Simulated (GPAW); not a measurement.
## Energy mapping worked by hand: 1 ML Fe on Mo(110), 2 substrate layers

Can a spin model with one coupling foretell the energy of a further order of 1 ML Fe on Mo(110), 2 substrate layers?

Method: PBE; plane waves with GPAW's PAW setups, scalar-relativistic, in GPAW 26.7.0.

**1. The structure**

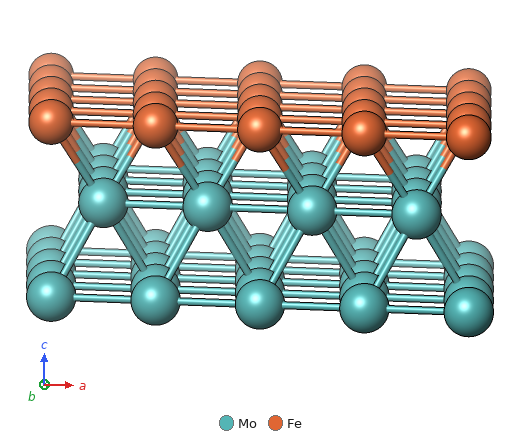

The starting structure, seen nearly edge on (molybdenum teal, iron orange). 4×4×1 cells are drawn. Some periodic images of atoms are drawn too.

The cell holds 3 atoms: 2 Mo and 1 Fe. Cell: a = 2.725 Å, b = 2.725 Å, c = 18.323 Å, α = 90.0°, β = 90.0°, γ = 109.5°. pseudomorphic film on the substrate's lattice, hard-sphere layer spacings, unrelaxed, 14 A of vacuum. Vacuum lies along c.

**2. The parallel order**

All energies count from this run.

Input file order1.py:

```python
import json
import numpy as np
from ase import Atoms
from ase.parallel import paropen, parprint
from gpaw import GPAW

atoms = Atoms(['Mo', 'Mo', 'Fe'],
    cell=[[1.573415, -2.225145, 0.0],
         [1.573415, 2.225145, 0.0],
         [0.0, 0.0, 18.323355]],
    scaled_positions=[[0.0, 0.0, 0.382026],
         [0.5, 0.5, 0.503464],
         [0.0, 0.0, 0.617974]],
    pbc=True,
    magmoms=[0.0, 0.0, 2.8])
atoms.calc = GPAW(mode={'name': 'pw', 'ecut': 550},
    xc='PBE',
    kpts={'size': (10, 10, 1), 'gamma': True},
    occupations={'name': 'fermi-dirac', 'width': 0.05},
    convergence={'density': 1e-05, 'energy': 1e-05},
    maxiter=200,
    symmetry={'tolerance': 1e-4},
    txt='order1.txt')
e = atoms.get_potential_energy(force_consistent=True)
res = {'free_energy': e, 'energy_sigma0': atoms.get_potential_energy(), 'fermi_energy': atoms.calc.get_fermi_level()}
res['moments'] = atoms.get_magnetic_moments().tolist()
res['total'] = atoms.get_magnetic_moment()
parprint('site moments (muB):', np.round(res['moments'], 3))
parprint(f"total moment: {res['total']:.3f} muB")
parprint(f'free energy: {e:.6f} eV')
atoms.calc.write('order1.gpw')
with paropen('results.json', 'w') as f:
    json.dump(res, f)
```

Launch:

```bash
$ OMP_NUM_THREADS=1 mpirun -n 2 gpaw python order1.py > order1.log
```

The program printed:

```text
site moments (muB): [-0.003 -0.09   2.703]
total moment: 2.624 muB
free energy: -29.025465 eV

--- order1.txt ---
Input parameters:
  mode=PW(ecut=550),
  convergence={'density': 1e-05, 'energy': 1e-05},
  kpts=MonkhorstPack(size=(10, 10, 1), gamma=True),
  maxiter=200,
  occupations=Occupations(name='fermi-dirac', width=0.05),
  symmetry=Symmetry(tolerance=0.0001),
  xc=XC(name='PBE')

Diagonalizing LCAO Hamiltonian
[...]
|         13 |        -1.046 |     1.000 |         0.008 |     1.000 |
|         14 |        -0.604 |     1.000 |         0.834 |     1.000 |
[...]
|         24 |         3.266 |     0.000 |         3.217 |     0.000 |
|         25 |         3.619 |     0.000 |         3.614 |     0.000 |
|         26 |         4.542 |     0.000 |         4.631 |     0.000 |
|         27 |         5.499 |     0.000 |         5.505 |     0.000 |

No gap
No difference between direct/indirect transitions

[key lines of the parts left out:]
Free energy:     -29.025465
Converged in 23 steps
dipole moment: (-19.391934, -0.000000, 0.013584)  # |e|*Ang
Fermi level: 1.335
```

Wall time 2 min (2 MPI ranks of Intel Xeon Platinum 8375C at 2.90GHz (Ice Lake), shared host); peak memory 0.58 GiB; 3.8 min of CPU time.

Spin moment in the augmentation sphere by atom:

```
atom  spin moment in the augmentation sphere (μB)
 Mo1                                         0.00
 Mo2                                        -0.09
 Fe3                                         2.70
```

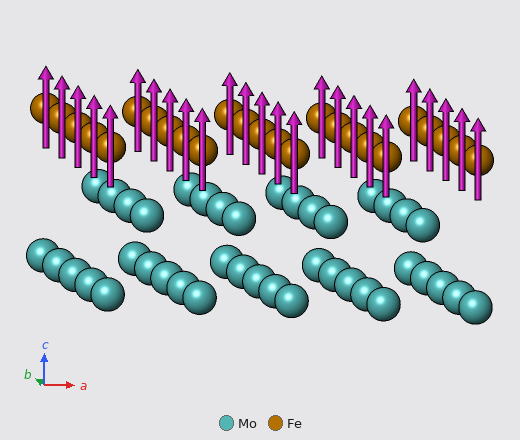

Spin moment in the augmentation sphere as arrows, the longest 2.70 μB. Up and down stand for the sign. Arrows give size and sign along the axis of quantisation, drawn up and down the page. 4×4×1 cells are drawn. Some periodic images of atoms are drawn too.

Numbers from this step:

* magnetization: 2.624 μB
* final state: ferromagnetic

After 23 cycles the largest moment stands at 2.70 μB.

**3. The orders used for the fit**

The other orders were run with the same settings, on meshes that hold the same points. Free energies (smearing 0.05 eV, its entropy term included) are divided by the number of Fe atoms; q is in fractions of the reciprocal vectors of the first run's cell.

```
              order  atoms     mesh  free energy (eV)  eV per Fe  largest moment (μB)
                F +      3  10×10×1          -29.0255   -29.0255                 2.70
AF q=(1/2,1/2,0) +-      6   5×10×1          -57.7844   -28.8922                 2.60
```

**4. Counting neighbours**

With E = −Σ J e_i·e_j over ordered pairs of unit vectors, turning a neighbour from parallel to opposed costs 2J a Fe atom. So an order lies 2 Σ n J over the parallel one, n being the opposed neighbours in each shell.

```
shell  distance (Å)  neighbours  opposed in AF q=(1/2,1/2,0) +-  opposed in AF q=(0,1/2,0) +-
   J1          2.73           4                               4                             2
   J2          3.15           2                               0                             2
```

Only J1 is kept.

**5. Solving**

```
2 × 4 × J1 = +133.25 meV    (AF q=(1/2,1/2,0) +-)
J1 = +16.66 meV
```

**6. The test**

The couplings now give the orders that were left out:

```
2 × 2 × (+16.66) = +66.64 meV    (AF q=(0,1/2,0) +-)
```

The runs themselves:

```
            order  atoms    mesh  free energy (eV)  eV per Fe  largest moment (μB)  over the parallel order (meV)  foretold (meV)
AF q=(0,1/2,0) +-      6  10×5×1          -57.9906   -28.9953                 2.67                         +30.19          +66.64
```

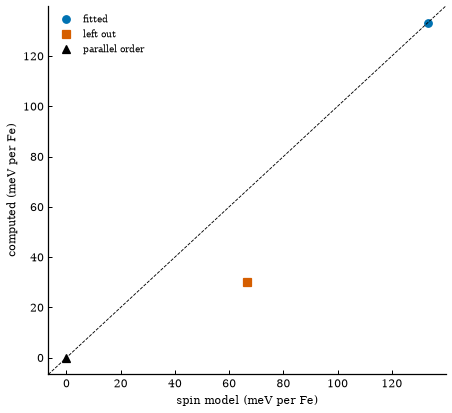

Computed energies of the orders against the model; the dashed line marks agreement.

**7. One more shell**

The miss asks for the next shell, which takes one more order into the fit and leaves none for a test.

```
2 × 4 × J1 = +133.25 meV    (AF q=(1/2,1/2,0) +-)
2 × 2 × J1 + 2 × 2 × J2 = +30.19 meV    (AF q=(0,1/2,0) +-)
J1 = +16.66 meV
J2 = -9.11 meV
```

**8. Results**

- J1 (Fe–Fe at 2.73 Å): 16.7 meV
- largest miss on the orders left out: 36 meV
- J1 with 2 shells: 16.7 meV
- J2 with 2 shells: -9.11 meV

In words: The model misses the order left out by 36 meV, 27 % of the span of the orders, so it fails: these couplings alone don't describe the crystal. With the next shell added the couplings are J1 = +16.66 and J2 = -9.11 meV, untested. The first dropped shell that the test feels is J2 at 3.15 Å. The site moments spread by 3.8 % over the orders. In a metal couplings reach far, and the mesh was not tested. The couplings are effective ones: further shells with opposed neighbours are folded into them or show in the miss. No mean-field temperature is given: it needs a model that holds, an unfrustrated order and couplings in all three dimensions.

[Logs and program files are shortened in this print: banners, set-up blocks, solver, clock and traceback lines can be left out without a mark of their own.]

[Logs are printed without paths, hosts, clocks, repeated set-up lines and the standing remarks that a program may print on its own settings, such as how far it seeks lower states.]

[Hosts, paths, dates, database ids (printed as entryN), source tags and the programs' standing remarks are cut or masked in the printed files.]

[Where a cell is said to come from a database of computed structures, the database is the Materials Project.]
